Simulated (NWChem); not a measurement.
## SiH2Cl (charge −1): excited-state calculation (part 1 of 2)

The run: excited-state calculation of SiH2Cl, charge −1, SMILES [SiH2-]Cl. Method and program: EOM-CCSD/6-31G, RHF (NWChem 7.3.0).

The geometry comes from this level: GFN2-xTB.

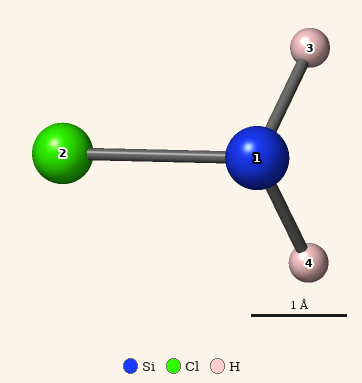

Fig. 1: The structure as given in the input (ball-and-stick view, seen at a tilt; atoms are numbered from 1 in the order of the input).

Input file
```
start geom
title "ClH2Si excited"
memory stack 880 mb heap 220 mb global 1100 mb
charge -1

geometry units angstroms noautoz
  Si   -0.487890    0.431230    0.253920
  Cl    1.672110   -0.122480    0.774530
  H    -0.971070   -0.977580    0.165380
  H    -0.213160    0.668840   -1.193830
end

basis spherical
  * library 6-31G
end

scf
  nopen 0
  rhf
  thresh 1e-08
  maxiter 60
  direct
  print low
end

tce
  scf
  ccsd
  freeze core 10
  maxiter 100
  nroots 3
  dipole
end

task tce energy
```

Hardware: 1 thread of Intel Xeon @ 3.00GHz (Skylake/Cascade Lake), 64 GiB of memory available, shared host.

Launched with:
```bash
nwchem geom.nw > geom.out
```

Log
```
Northwest Computational Chemistry Package (NWChem) 7.3.0
             --------------------------------------------------------

           Job information
           ---------------

    nwchem branch   = 7.3.0
    use scalapack   = T
    input           = geom.nw
    prefix          = geom.
    data base       = ./geom.db
    status          = startup
    nproc           =        1

           Memory information
           ------------------

    heap     =     28835840 doubles =      220.0 Mbytes
    stack    =    115343357 doubles =      880.0 Mbytes
    global   =    144179200 doubles =     1100.0 Mbytes (distinct from heap & stack)
    total    =    288358397 doubles =     2200.0 Mbytes
    verify   = yes
    hardfail = no

           Directory information
           ---------------------

  0 permanent = .
  0 scratch   = .

                                NWChem Input Module
                                -------------------

                                  --------------

 Scaling coordinates for geometry "geometry" by  1.889725989
 (inverse scale =  0.529177249)

 C1  symmetry detected

                             Geometry "geometry" -> ""
                             -------------------------

 Output coordinates in angstroms (scale by  1.889725989 to convert to a.u.)

  No.       Tag          Charge          X              Y              Z
 ---- ---------------- ---------- -------------- -------------- --------------
    1 Si                  14.0000    -0.00016361     1.16921517     0.09526424
    2 Cl                  17.0000    -0.00018872    -1.11945549     0.02304134
    3 H                    1.0000    -1.13000096     1.33484490    -0.86498688
    4 H                    1.0000     1.13549986     1.32688608    -0.86041536

      Atomic Mass
      -----------

      Si                27.976930
      Cl                34.968850
      H                  1.007825

 Effective nuclear repulsion energy (a.u.)      71.4973105431

            Nuclear Dipole moment (a.u.)
            ----------------------------
        X                 Y               Z
 ---------------- ---------------- ----------------
    -0.0000000000    -0.0000000000     0.0000000000

            XYZ format geometry
            -------------------
     4
 geometry
 Si                   -0.00016361     1.16921517     0.09526424
 Cl                   -0.00018872    -1.11945549     0.02304134
 H                    -1.13000096     1.33484490    -0.86498688
 H                     1.13549986     1.32688608    -0.86041536

 ==============================================================================
                                internuclear distances
 ------------------------------------------------------------------------------
       center one      |      center two      | atomic units |  angstroms
 ------------------------------------------------------------------------------
    2 Cl               |   1 Si               |     4.32711  |     2.28981
    3 H                |   1 Si               |     2.81946  |     1.49199
    4 H                |   1 Si               |     2.82064  |     1.49262
 ------------------------------------------------------------------------------
                         number of included internuclear distances:          3
 ==============================================================================

 ==============================================================================
                                 internuclear angles
 ------------------------------------------------------------------------------
        center 1       |       center 2       |       center 3       |  degrees
 ------------------------------------------------------------------------------
    2 Cl               |   1 Si               |   3 H                |    95.20
    2 Cl               |   1 Si               |   4 H                |    94.90
    3 H                |   1 Si               |   4 H                |    98.76
 ------------------------------------------------------------------------------
                            number of included internuclear angles:          3
 ==============================================================================

 Summary of "ao basis" -> "" (spherical)
 ------------------------------------------------------------------------------
       Tag                 Description            Shells   Functions and Types
 ---------------- ------------------------------  ------  ---------------------
 *                           6-31G                    on all atoms

                      Basis "ao basis" -> "ao basis" (spherical)
                      -----
  [basis functions not shown]

 Summary of "ao basis" -> "ao basis" (spherical)
 ------------------------------------------------------------------------------
       Tag                 Description            Shells   Functions and Types
 ---------------- ------------------------------  ------  ---------------------
 Si                          6-31G                   7       13   4s3p
 Cl                          6-31G                   7       13   4s3p
 H                           6-31G                   2        2   2s

                                 NWChem SCF Module
                                 -----------------

  ao basis        = "ao basis"
  functions       =    30
  atoms           =     4
  closed shells   =    17
  open shells     =     0
  charge          =  -1.00
  wavefunction    = RHF
  input vectors   = atomic
  output vectors  = ./geom.movecs
  use symmetry    = F
  symmetry adapt  = F

 Forming initial guess at       0.0s

 Starting SCF solution at       0.2s

       Final RHF  results
       ------------------

         Total SCF energy =   -749.544520021007
      One-electron energy =  -1187.589207267606
      Two-electron energy =    366.547376703457
 Nuclear repulsion energy =     71.497310543142

        Time for solution =      2.6s

                   NWChem Extensible Many-Electron Theory Module
                   ---------------------------------------------

              ======================================================
                   This portion of the program was automatically
                  generated by a Tensor Contraction Engine (TCE).
                  The development of this portion of the program
                 and TCE was supported by US Department of Energy,
                Office of Science, Office of Basic Energy Science.
                      TCE is a product of Battelle and PNNL.
              ======================================================

            General Information
            -------------------
      Number of processors :     1
         Wavefunction type : Restricted Hartree-Fock
          No. of electrons :    34
           Alpha electrons :    17
            Beta electrons :    17
           No. of orbitals :    60
            Alpha orbitals :    30
             Beta orbitals :    30
        Alpha frozen cores :    10
         Beta frozen cores :    10
     Alpha frozen virtuals :     0
      Beta frozen virtuals :     0
         Spin multiplicity : singlet
    Number of AO functions :    30
       Number of AO shells :    18
        Use of symmetry is : off
      Symmetry adaption is : off
         Schwarz screening : 0.10D-09

          Correlation Information
          -----------------------
          Calculation type : Coupled-cluster singles & doubles
   Perturbative correction : none
            Max iterations :      100
        Residual threshold : 0.10D-06
     T(0) DIIS level shift : 0.00D+00
     L(0) DIIS level shift : 0.00D+00
     T(1) DIIS level shift : 0.00D+00
     L(1) DIIS level shift : 0.00D+00
     T(R) DIIS level shift : 0.00D+00
     T(I) DIIS level shift : 0.00D+00
   CC-T/L Amplitude update :  5-th order DIIS
               Target root :     1
           Target symmetry : none
      Symmetry restriction : off
   Dipole & oscillator str : on
                I/O scheme : Global Array Library
        L-threshold :  0.10D-06
        EOM-threshold :  0.10D-06
 no EOMCCSD initial starts read in
 TCE RESTART OPTIONS
 READ_INT:   F
 WRITE_INT:  F
 READ_TA:    F
 WRITE_TA:   F
 READ_XA:    F
 WRITE_XA:   F
 READ_IN3:   F
 WRITE_IN3:  F
 SLICE:      F
 D4D5:       F
 quantumc:   F
 qrotation:  F
 pwtce:      F
 qducc:      F
 nacto:                         0
 nrotv:                         0
 nrot:                          0

            Memory Information
            ------------------
          Available GA space size is     144178300 doubles
          Available MA space size is     144176972 doubles

 Maximum block size        32 doubles

 tile_dim =     13

 Block   Spin    Irrep     Size     Offset   Alpha
 -------------------------------------------------
   1    alpha     a      7 doubles       0       1
   2    beta      a      7 doubles       7       1
   3    alpha     a     13 doubles      14       3
   4    beta      a     13 doubles      27       3

 Global array virtual files algorithm will be used

 Parallel file system coherency ......... OK

 SCF dipole moments / hartree & Debye
 ------------------------------------
   X         0.0008968      0.0022794
   Y         0.1328067      0.3375635
   Z         0.3442681      0.8750488
 Total       0.3689972      0.9379044
 ------------------------------------

 X   axis ( a   symmetry)
 dipole file size   =              400
 dipole file name   = ./geom.d1x

 Y   axis ( a   symmetry)
 dipole file size   =              400
 dipole file name   = ./geom.d1y

 Z   axis ( a   symmetry)
 dipole file size   =              400
 dipole file name   = ./geom.d1z

 Fock matrix recomputed
 1-e file size   =              400
 1-e file name   = ./geom.f1

 tce_ao2e: fast2e=1
 half-transformed integrals in memory

 2-e (intermediate) file size =          916200
 2-e (intermediate) file name = ./geom.v2i

 tce_mo2e: fast2e=1
 2-e integrals stored in memory

 2-e file size   =           255481
 2-e file name   = ./geom.v2
 T1-number-of-tasks                    1

 t1 file size   =               91
 t1 file name   = ./geom.t1
 t1 file handle =       -998
 T2-number-of-boxes                    2

 t2 file size   =            16562
 t2 file name   = ./geom.t2
 t2 file handle =       -992
CCSD iterations
 ---------------------------------------------------------
 Iter          Residuum       Correlation     Cpu    Wall
 ---------------------------------------------------------
NEW TASK SCHEDULING
CCSD_T1_NTS --- OK
CCSD_T2_NTS --- OK
    1   0.0912130139131  -0.0902686064872     0.0     0.0
    2   0.0293366045922  -0.1062687966822     0.0     0.0
    3   0.0115651189390  -0.1104188599289     0.0     0.0
    4   0.0050932442585  -0.1118263732543     0.0     0.0
    5   0.0024312304394  -0.1123603327129     0.0     0.0
 MICROCYCLE DIIS UPDATE:                    5                    5
    6   0.0003901578153  -0.1127693477120     0.0     0.0
    7   0.0001651608090  -0.1127607099637     0.0     0.0
    8   0.0000869849793  -0.1127635714361     0.0     0.0
    9   0.0000488428774  -0.1127643970460     0.0     0.0
   10   0.0000279547736  -0.1127650842910     0.0     0.0
 MICROCYCLE DIIS UPDATE:                   10                    5
   11   0.0000032308618  -0.1127658619731     0.0     0.0
   12   0.0000012008645  -0.1127661475167     0.0     0.0
   13   0.0000005668891  -0.1127662410127     0.0     0.0
   14   0.0000002951885  -0.1127662755842     0.0     0.0
   15   0.0000001636232  -0.1127662900561     0.0     0.0
 MICROCYCLE DIIS UPDATE:                   15                    5
   16   0.0000000400178  -0.1127663016180     0.0     0.0
```

The NWChem run behind this (4 atoms in its input) took 9.3 s on one thread of Intel Xeon Platinum 8275CL (Skylake/Cascade Lake). The machine was shared with other jobs.
